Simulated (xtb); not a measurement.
# One shape, several levels: C2H4N2O (SMILES N=C=C(N)O)

Aim: a comparison of 3 runs (GFN2-xTB, GFN0-xTB, GFN1-xTB) of C2H4N2O. 

The calculation is run with xtb 6.7.1.

1 further run of the same task is left out (set aside as unsound or not needed).

## 1. The structure to begin with

C2H4N2O has 9 atoms, charge 0, and is taken as a singlet. As SMILES, `N=C=C(N)O`. One bond was lengthened or shortened from a relaxed shape.

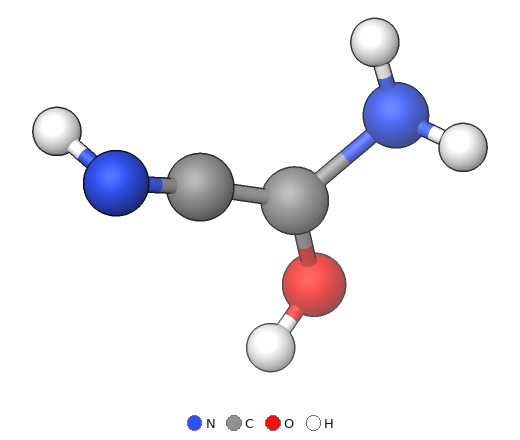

The structure, seen from a chosen angle (nitrogen blue, carbon grey, oxygen red, hydrogen white).

## 2. Energy and gradient at GFN2-xTB (run 1)

The input, .CHRG:

```
0
```

The input, .UHF:

```
0
```

The input, geom.xyz:

```xyz
9
C2H4N2O
N      0.081299     2.256475    -0.400269
C     -0.018501     1.088775    -0.012369
C      0.049799    -0.154225     0.406031
N     -0.110400    -1.439500    -0.544700
O      0.141499    -0.497625     1.731631
H     -0.823901     2.702475    -0.578369
H     -0.457900    -1.209500    -1.462700
H      0.740400    -1.985900    -0.610800
H      0.611599     0.198875     2.198831
```

Launch:

```sh
$ xtb geom.xyz --grad --json --gfn 2 -P 1 | tee run.log
```

The program printed:

```text
* xtb version 6.7.1
[...]
          :  # basis functions                  24          :
[...]
          :  # electrons                        28          :
[...]
          :  Hamiltonian                  GFN2-xTB          :
[...]
          :  net charge                          0          :
          :  unpaired electrons                  0          :
[...]
   *** convergence criteria satisfied after 11 iterations ***
[...]
         ::                     SUMMARY                     ::
         :::::::::::::::::::::::::::::::::::::::::::::::::::::
         :: total energy             -16.119340164608 Eh    ::
         :: gradient norm              0.100921759931 Eh/a0 ::
         :: HOMO-LUMO gap              2.518261671457 eV    ::
         ::.................................................::
         :: SCC energy               -16.312580528566 Eh    ::
         :: -> isotropic ES            0.034998553948 Eh    ::
         :: -> anisotropic ES          0.006119192774 Eh    ::
         :: -> anisotropic XC          0.012521661771 Eh    ::
         :: -> dispersion             -0.003988193675 Eh    ::
         :: repulsion energy           0.193240363958 Eh    ::
         :: add. restraining           0.000000000000 Eh    ::
         :: total charge               0.000000000000 e     ::
         :::::::::::::::::::::::::::::::::::::::::::::::::::::
[...]
        14        2.0000           -0.3542195              -9.6388 (HOMO)
        15                         -0.2616751              -7.1205 (LUMO)
[...]
     #   Z          covCN         q      C6AA      α(0)
     1   7 N        1.770    -0.249    27.304     7.737
     2   6 C        1.893     0.042    30.031     8.851
     3   6 C        2.715     0.143    24.871     8.164
     4   7 N        2.602    -0.325    28.363     7.909
     5   8 O        1.659    -0.382    20.508     6.113
     6   1 H        0.860     0.169     1.280     1.772
     7   1 H        0.860     0.145     1.434     1.876
     8   1 H        0.860     0.157     1.356     1.824
     9   1 H        0.805     0.300     0.722     1.334
[...]
     #   Z sym  total        # sym  WBO       # sym  WBO       # sym  WBO
 ---------------------------------------------------------------------------
     1   7 N    3.164 --     2 C    2.023     6 H    0.911     3 C    0.130
     2   6 C    3.914 --     1 N    2.023     3 C    1.732
     3   6 C    3.902 --     2 C    1.732     5 O    1.030     4 N    0.960
                             1 N    0.130
     4   7 N    3.046 --     7 H    0.972     8 H    0.962     3 C    0.960
     5   8 O    2.090 --     3 C    1.030     9 H    0.890
     6   1 H    0.971 --     1 N    0.911
     7   1 H    0.979 --     4 N    0.972
     8   1 H    0.975 --     4 N    0.962
     9   1 H    0.910 --     5 O    0.890
 ---------------------------------------------------------------------------
[...]
molecular dipole:
                 x           y           z       tot (Debye)
 q only:        0.116       0.281      -0.141
   full:        0.159       0.403      -0.283       1.316
molecular quadrupole (traceless):
[...]
          | TOTAL ENERGY              -16.119340164608 Eh   |
          | GRADIENT NORM               0.100921759931 Eh/α |
          | HOMO-LUMO GAP               2.518261671457 eV   |
           -------------------------------------------------
[...]
```

Standard error:

```text
normal termination of xtb
```

It took 0.034 s on 1 thread of Intel Xeon Platinum 8559C (Emerald Rapids), shared host.

## 3. Energy and forces at GFN0-xTB (run 2)

The input, in.coord:

```
$coord angs
     0.0812990     2.2564750    -0.4002690  N
    -0.0185010     1.0887750    -0.0123690  C
     0.0497990    -0.1542250     0.4060310  C
    -0.1104000    -1.4395000    -0.5447000  N
     0.1414990    -0.4976250     1.7316310  O
    -0.8239010     2.7024750    -0.5783690  H
    -0.4579000    -1.2095000    -1.4627000  H
     0.7404000    -1.9859000    -0.6108000  H
     0.6115990     0.1988750     2.1988310  H
$end
```

Launch:

```sh
$ xtb in.coord --grad --gfn0 --json | tee xtb.out
```

The program printed, cut to the lines that bear on the results:

```text
* xtb version 6.7.1
[...]
[WARNING] Please study the warnings concerning your input carefully
-1- prog_main_parseArguments: The use of '--gfn0' is discouraged, please use '--gfn 0' next time
########################################################################
[...]
          :  # basis functions                  28          :
[...]
          :  # electrons                        28          :
[...]
 Zeroth order Hamiltonian       ...        0 min,  0.000 sec ( 11.946%)
[...]
         ::                     SUMMARY                     ::
         :::::::::::::::::::::::::::::::::::::::::::::::::::::
         :: total energy             -15.475003116699 Eh    ::
         :: gradient norm              0.108614357601 Eh/a0 ::
         :: HOMO-LUMO gap              2.273260015408 eV    ::
         ::.................................................::
         :: H0 energy                -15.500169804499 Eh    ::
         :: repulsion energy           0.193276778379 Eh    ::
         :: electrostat energy        -0.133716321189 Eh    ::
         :: -> Gsolv                   0.000000000000 Eh    ::
         ::    -> Gsasa                0.000000000000 Eh    ::
         ::    -> Gshift               0.000000000000 Eh    ::
         :: dispersion energy         -0.001927530823 Eh    ::
         :: short-range corr.         -0.032466238567 Eh    ::
         :: add. restraining           0.000000000000 Eh    ::
         :: total charge              -0.000000000000 e     ::
         :::::::::::::::::::::::::::::::::::::::::::::::::::::
[...]
        14        2.0000           -0.3781096             -10.2889 (HOMO)
        15                         -0.2945689              -8.0156 (LUMO)
[...]
          | TOTAL ENERGY              -15.475003116699 Eh   |
          | GRADIENT NORM               0.108614357601 Eh/α |
          | HOMO-LUMO GAP               2.273260015408 eV   |
           -------------------------------------------------
[...]
```

Standard error:

```text
normal termination of xtb
```

It took 0.034 s on 1 thread of Intel Xeon Platinum 8559C (Emerald Rapids), shared host.

## 4. Energy and gradient at GFN1-xTB (run 3)

The input, detailed.inp:

```
$chrg 0
$spin 0
$end
```

The input, mol.xyz:

```xyz
9

N      0.08130     2.25648    -0.40027
C     -0.01850     1.08878    -0.01237
C      0.04980    -0.15422     0.40603
N     -0.11040    -1.43950    -0.54470
O      0.14150    -0.49762     1.73163
H     -0.82390     2.70248    -0.57837
H     -0.45790    -1.20950    -1.46270
H      0.74040    -1.98590    -0.61080
H      0.61160     0.19888     2.19883
```

Launch:

```sh
$ xtb mol.xyz -I detailed.inp --gfn 1 --grad | tee xtb.out
```

The program printed:

```text
* xtb version 6.7.1
[...]
          :  # basis functions                  28          :
[...]
          :  # electrons                        28          :
[...]
          :  Hamiltonian                  GFN1-xTB          :
[...]
          :  net charge                          0          :
          :  unpaired electrons                  0          :
[...]
   *** convergence criteria satisfied after 10 iterations ***
[...]
         ::                     SUMMARY                     ::
         :::::::::::::::::::::::::::::::::::::::::::::::::::::
         :: total energy             -17.389921839309 Eh    ::
         :: gradient norm              0.094255164387 Eh/a0 ::
         :: HOMO-LUMO gap              2.789276165601 eV    ::
         ::.................................................::
         :: SCC energy               -17.577822030220 Eh    ::
         :: -> electrostatic           0.068313391839 Eh    ::
         :: repulsion energy           0.190322932389 Eh    ::
         :: dispersion energy         -0.002422741478 Eh    ::
         :: halogen bond corr.         0.000000000000 Eh    ::
         :: add. restraining           0.000000000000 Eh    ::
         :: total charge              -0.000000000000 e     ::
         :::::::::::::::::::::::::::::::::::::::::::::::::::::
[...]
        14        2.0000           -0.3811144             -10.3706 (HOMO)
        15                         -0.2786104              -7.5814 (LUMO)
[...]
     #   Z sym  total        # sym  WBO       # sym  WBO       # sym  WBO
 ---------------------------------------------------------------------------
     1   7 N    3.132 --     2 C    2.012     6 H    0.912     3 C    0.117
     2   6 C    3.925 --     1 N    2.012     3 C    1.761
     3   6 C    3.874 --     2 C    1.761     5 O    0.999     4 N    0.938
                             1 N    0.117
     4   7 N    2.959 --     7 H    0.951     8 H    0.941     3 C    0.938
     5   8 O    2.008 --     3 C    0.999     9 H    0.865
     6   1 H    0.974 --     1 N    0.912
     7   1 H    0.966 --     4 N    0.951
     8   1 H    0.963 --     4 N    0.941
     9   1 H    0.890 --     5 O    0.865
 ---------------------------------------------------------------------------
[...]
          | TOTAL ENERGY              -17.389921839309 Eh   |
          | GRADIENT NORM               0.094255164387 Eh/α |
          | HOMO-LUMO GAP               2.789276165601 eV   |
           -------------------------------------------------
[...]
```

Standard error:

```text
normal termination of xtb
```

Wall time 0.034 s (1 thread of Intel Xeon Platinum 8559C (Emerald Rapids), shared host).

## 5. All runs side by side

```tsv
run	level	energy (Eh)	dipole moment (D)	HOMO energy (eV)	LUMO energy (eV)	wall time
1	GFN2-xTB	-16.119340	1.32	-9.64	-7.12	0.034 s
2	GFN0-xTB	-15.475003	0.63	-10.29	-8.02	0.034 s
3	GFN1-xTB	-17.389922	1.98	-10.37	-7.58	0.034 s
```

## 6. Summary of results

| quantity | value |
| --- | --- |
| run 3: total energy | -17.38992 Eh |
| run 3: dipole moment | 1.98 D |
| run 3: HOMO energy | -10.37 eV |
| run 3: LUMO energy | -7.58 eV |
| run 3: HOMO–LUMO gap | 2.79 eV |
| run 3: dispersion energy | -6.36 kJ/mol |
| run 3: largest force on an atom | 3.430 eV/Å |

What this shows: The dipole moment (its size) runs from 0.63 D (GFN0-xTB) to 1.98 D (GFN1-xTB). The HOMO–LUMO gap runs from 2.27 eV (GFN0-xTB) to 2.79 eV (GFN1-xTB). Force-field and semi-empirical energies have zeros of their own, so their totals don't compare. All runs together took 0.1 s, the longest 0.034 s.
